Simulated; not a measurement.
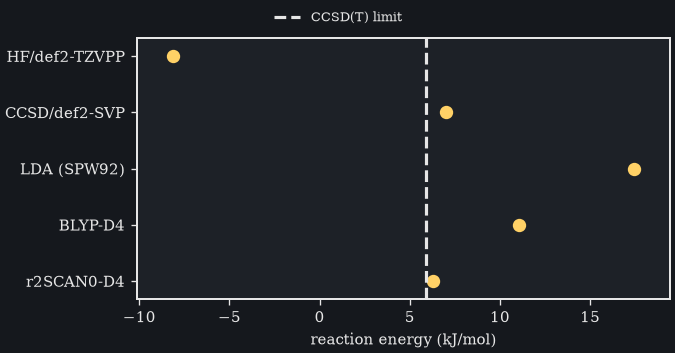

Electronic reaction energy of C₃H₁₀AlN (CC[N](C)[AlH2]) + BNH₄O (NBO) → AlBNH₅O (OB[NH][AlH2]) + C₃H₉N (CCNC) (SMILES in brackets) at several levels (functionals in def2-TZVPP unless a basis is named), isolated molecules at PBE0-D4 triple-zeta geometries, minima by their frequencies, no zero-point or thermal terms. The line is frozen-core CCSD(T) at the basis limit (MP2 extrapolated from triple and quadruple zeta, plus CCSD(T) less MP2 in a smaller set). The distance of CCSD/def2-SVP to the limit includes basis error.

Which level comes closest to the line (CCSD(T) limit), and which misses most?

Closest r2SCAN0-D4 (6.3 kJ/mol), against 5.9 kJ/mol; farthest HF/def2-TZVPP (−8.1 kJ/mol).

What range do the values span, the line included?

From −8.1 kJ/mol (HF/def2-TZVPP) to 17.4 kJ/mol (LDA (SPW92)).

Caveats: one conformer of each flexible molecule.
